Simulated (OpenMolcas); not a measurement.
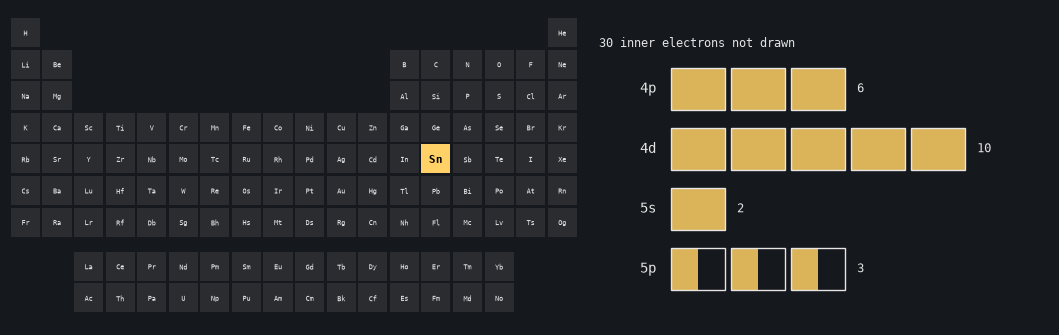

**Figure 1.** Left, the place of tin in the periodic table; right, the outer shells of the leading configuration of the lowest level: a box for each of the 2l + 1 orbitals, shaded by the share of the shell that is filled, with the electron count at the right.

Sn⁻: multiconfigurational calculation

System: Sn⁻.
Method: state-averaged SS-CASPT2, IPEA shift 0, imaginary shift 0.1 hartree, closed shells 4d 5s correlated, active space 3 electrons in the shell 5p, basis ANO-RCC-VTZP, DKH2 scalar Hamiltonian, spin-orbit coupling by RASSI with atomic mean-field integrals (OpenMolcas).

### Key numbers

```
                                 quantity                      value
                                  outcome                  converged
                             lowest level                 5p³ ⁴S°₃/₂
                      first excited level     5p³ ²D°₃/₂, 8,155 cm⁻¹
      energy of the lowest spin-free term        −6172.97725 hartree
    energy of the lowest spin-orbit level        −6172.97805 hartree
                CASPT2 correlation energy            −0.4952 hartree
largest spread among components of a term                   0.0 cm⁻¹
                  lowest reference weight                      0.876
                                 hardware  1 CPU thread, shared host
                                wall time                      1.1 s
```

### Remarks

The run is of multi-state type; this report uses its single-state energies. To bear in mind: basis lacks diffuse functions for anions; closed s shell leaves the highest p terms too high.

### Input
```
&GATEWAY
Coord
1

Sn 0.0 0.0 0.0
Basis=ANO-RCC-VTZP
Group=XYZ
NoMove
AngMom=0.0 0.0 0.0
AMFI
&SEWARD
&RASSCF
FileOrb=start.orb
Symmetry=2
Spin=4
nActEl=3 0 0
Inactive=15 9
Ras2=0 3
CIRoot=1 1 1
SDav=1
CIMx=300
Iter=120 100
PrWF=0.3
OrbListing=Nothing
MaxOrb=0
Atom
>>> COPY $Project.JobIph JOB001
&RASSCF
FileOrb=start.orb
Symmetry=2
Spin=2
nActEl=3 0 0
Inactive=15 9
Ras2=0 3
CIRoot=8 8 1
SDav=8
CIMx=300
Iter=120 100
PrWF=0.3
OrbListing=Nothing
MaxOrb=0
Atom
>>> COPY $Project.JobIph JOB002
&RASSI
NrOfJobIphs=2 1 8
1
1 2 3 4 5 6 7 8
IphNames
JOB001
JOB002
EJob
SpinOrbit
DIPRint=1.0
SOCoupling=1000.0
Subsets=2
MEES
Property=10
'ANGMOM' 1 'ANGMOM' 2 'ANGMOM' 3 'MLTPL  1' 1 'MLTPL  1' 2 'MLTPL  1' 3
'AMFI' 1 'AMFI' 2 'AMFI' 3 'MLTPL  2' 6
SOProperty=3
'ANGMOM' 1 'ANGMOM' 2 'ANGMOM' 3
>>> COPY JOB001 $Project.JobIph
&CASPT2
Multistate=1 1
Frozen=9 9
IPEA=0.0
Imaginary=0.1
MaxIter=60
WThr=0.0 0.3 0.05
PrWF=0.5
NoMix
>>> COPY JOB002 $Project.JobIph
&CASPT2
Multistate=8 1 2 3 4 5 6 7 8
Frozen=9 9
IPEA=0.0
Imaginary=0.1
MaxIter=60
WThr=0.0 0.3 0.05
PrWF=0.5
NoMix
```

The file start.orb holds starting orbitals from an earlier step. A driver script formed the levels outside the program, from RASSI's spin-orbit matrix and the CASPT2 energies (for multi-state variants, the effective Hamiltonian), averaged over the components of each term or state. The log and the time are those of the CASPT2 step.

### The program's output (extracts)
```
--- CASPT2 ---
Orbital specifications:
      -----------------------

      Symmetry species                           1   2
                                                ag  au
      Frozen orbitals                            9   9
      Inactive orbitals                          6   0
      Active orbitals                            0   3
      Secondary orbitals                        21  20
      Deleted orbitals                           0   0
      Number of basis functions                 36  32
Type of calculation                        SS-CASPT2
      Fock operator                              state-specific
      IPEA shift                                 0.00
      Real shift                                 0.00
      Imaginary shift                            0.10
      The input orbitals will be transformed to quasi-canonical
Reference energy:       -6172.4820011883
      E2 (Non-variational):      -0.4945105599
      Shift correction:          -0.0007366700
      E2 (Variational):          -0.4952472299
      Total energy:           -6172.9772484182
      Residual norm:              0.0000002325
      Reference weight:           0.88684
      Contributions to the CASPT2 correlation energy
      Active & Virtual Only:         -0.0133321505
      One Inactive Excited:          -0.0821626691
      Two Inactive Excited:          -0.3990157403
::    CASPT2 Root  1     Total energy:  -6172.97724842
--- CASPT2 ---
Orbital specifications:
      -----------------------

      Symmetry species                           1   2
                                                ag  au
      Frozen orbitals                            9   9
      Inactive orbitals                          6   0
      Active orbitals                            0   3
      Secondary orbitals                        21  20
      Deleted orbitals                           0   0
      Number of basis functions                 36  32
Type of calculation                        MS-CASPT2
      Fock operator                              state-specific
      IPEA shift                                 0.00
      Real shift                                 0.00
      Imaginary shift                            0.10
      The input orbitals will be transformed to quasi-canonical
Reference energy:       -6172.4365046780
      E2 (Non-variational):      -0.5013256961
      Shift correction:          -0.0008443407
      E2 (Variational):          -0.5021700368
      Total energy:           -6172.9386747148
      Residual norm:              0.0000000413
      Reference weight:           0.88092
      Contributions to the CASPT2 correlation energy
      Active & Virtual Only:         -0.0192606570
      One Inactive Excited:          -0.0809136647
      Two Inactive Excited:          -0.4011513745
Reference energy:       -6172.4365046780
      E2 (Non-variational):      -0.5013256961
      Shift correction:          -0.0008443407
      E2 (Variational):          -0.5021700368
      Total energy:           -6172.9386747148
      Residual norm:              0.0000000413
      Reference weight:           0.88092
      Contributions to the CASPT2 correlation energy
      Active & Virtual Only:         -0.0192606570
      One Inactive Excited:          -0.0809136647
      Two Inactive Excited:          -0.4011513745
::    CASPT2 Root  1     Total energy:  -6172.93867471
::    CASPT2 Root  2     Total energy:  -6172.93867471
::    CASPT2 Root  3     Total energy:  -6172.93867471
::    CASPT2 Root  4     Total energy:  -6172.93867471
::    CASPT2 Root  5     Total energy:  -6172.93867472
::    CASPT2 Root  6     Total energy:  -6172.91455026
::    CASPT2 Root  7     Total energy:  -6172.91455026
::    CASPT2 Root  8     Total energy:  -6172.91455026
::    MS-CASPT2 Root  1     Total energy:  -6172.93867472
::    MS-CASPT2 Root  2     Total energy:  -6172.93867471
::    MS-CASPT2 Root  3     Total energy:  -6172.93867471
::    MS-CASPT2 Root  4     Total energy:  -6172.93867471
::    MS-CASPT2 Root  5     Total energy:  -6172.93867471
::    MS-CASPT2 Root  6     Total energy:  -6172.91455026
::    MS-CASPT2 Root  7     Total energy:  -6172.91455026
::    MS-CASPT2 Root  8     Total energy:  -6172.91455026
```

### Spin-orbit levels, grouped by J and assigned

| Configuration | Level | E (cm⁻¹) | LS purity (%) | Landé g |
| --- | --- | --- | --- | --- |
| 5p³ | ⁴S°₃/₂ | 0 | 99 | 1.993 |
| 5p³ | ²D°₃/₂ | 8,155 | 92 | 0.842 |
| 5p³ | ²D°₅/₂ | 8,643 | 100 | 1.200 |

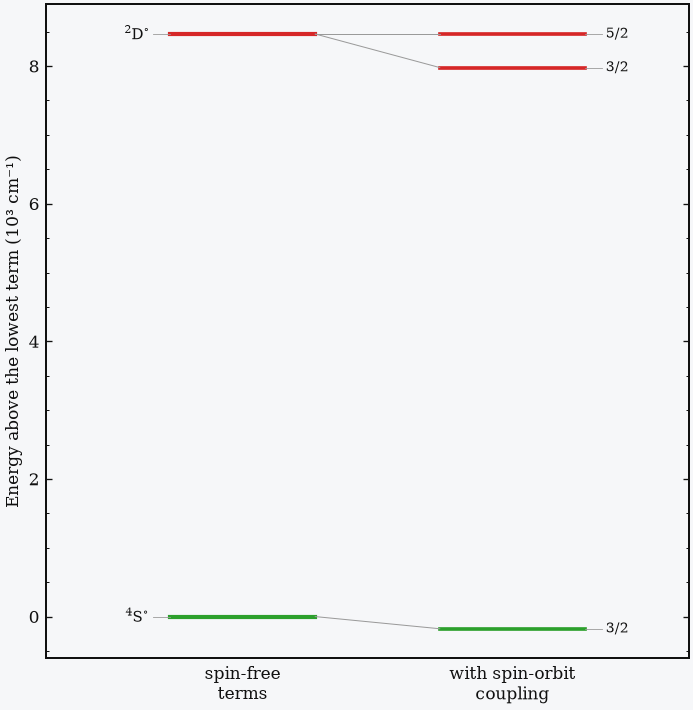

**Figure 2.** Terms of Sn⁻ without and with spin-orbit coupling; numbers at the right are J. ⁴S° (at 0) gives the one level J = 3/2; ²D° (at 8,470 cm⁻¹) splits over 488 cm⁻¹ into J = 3/2, 5/2 from the bottom up (normal). The ground level lies 177 cm⁻¹ below the lowest term.
